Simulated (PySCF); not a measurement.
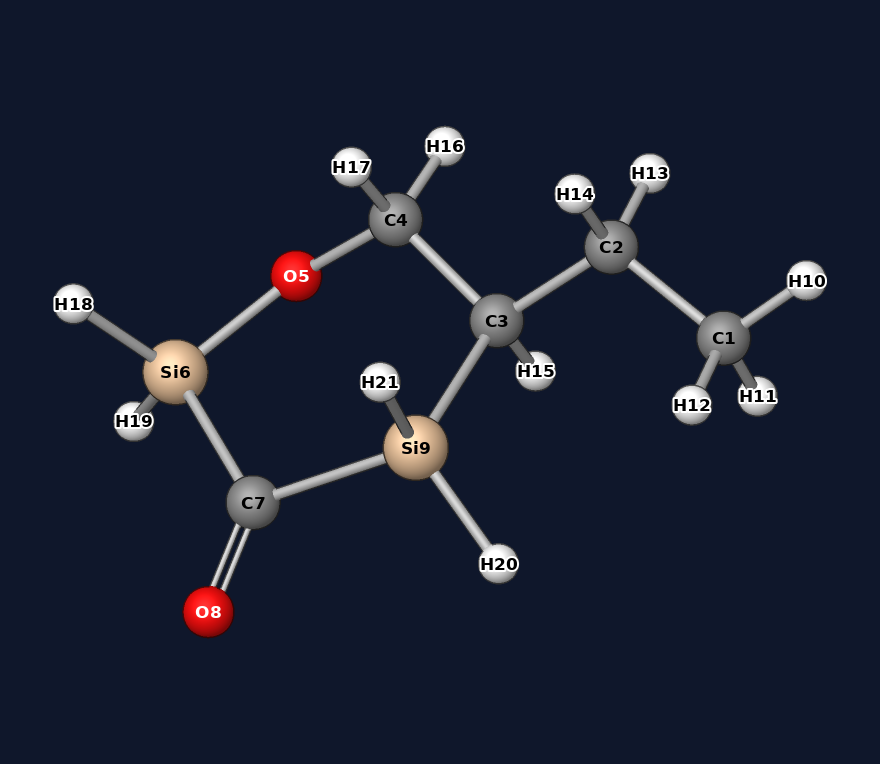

The questions are on IAO charges. The geometry was computed by an optimisation with GFN2-xTB. No frequency run is at hand to confirm it as a minimum. Properties computed with PBE0/pcSseg-1, gas phase (PySCF 2.14.0).

List the IAO charges.

```
atom  value (e)
  C1      −0.41
  C2      −0.24
  C3      −0.39
  C4      −0.04
  O5      −0.65
 Si6       0.95
  C7      −0.12
  O8      −0.36
 Si9       0.65
 H10       0.15
 H11       0.14
 H12       0.14
 H13       0.13
 H14       0.13
 H15       0.14
 H16       0.15
 H17       0.12
 H18      −0.15
 H19      −0.12
 H20      −0.10
 H21      −0.11
```

The geometry is semi-empirical. Around Si such bond lengths and angles can be off by a tenth of an ångström or more and by several degrees, and values that hang on the shape move with them.

Time and hardware: the PBE0/pcSseg-1 NMR shielding run behind this (21 atoms in its input) took 1.9 min of wall time on one thread of Arm Neoverse N1, with a peak memory of 1.1 GiB. The host was shared, so the time is rough.
